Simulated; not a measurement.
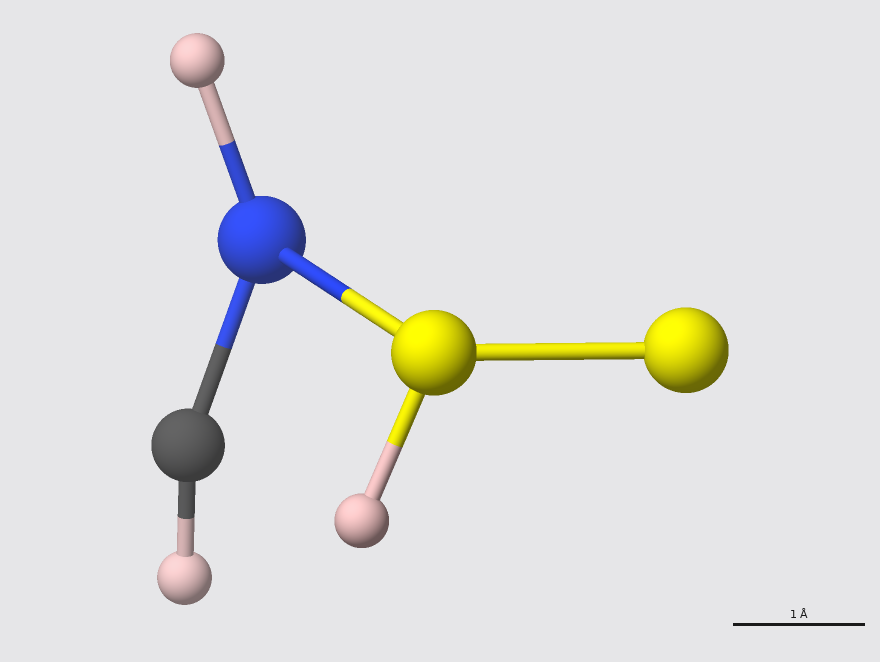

Ball-and-stick drawing of a structure. Every bond is drawn as one stick, whatever its order. Colours: sulfur yellow, carbon dark grey, silicon blue, hydrogen pink.

State: charge +1, singlet. The geometry was computed by an optimisation with PBE-D4/def2-SVP. No frequency run is at hand to confirm it as a minimum.

Identify the structure.

It has 7 atoms: 1 carbon, 3 hydrogen, 2 sulfur and 1 silicon (CH₃S₂Si⁺). This geometry has C1 symmetry. Coordination, clear cases only: 1 C bent; 1 S trigonal pyramidal.

Time and hardware: the run behind this (7 atoms in its input) took 43 s (wall time) on 2 threads of Arm Neoverse V1. The host was shared with other jobs. The program was a development build.
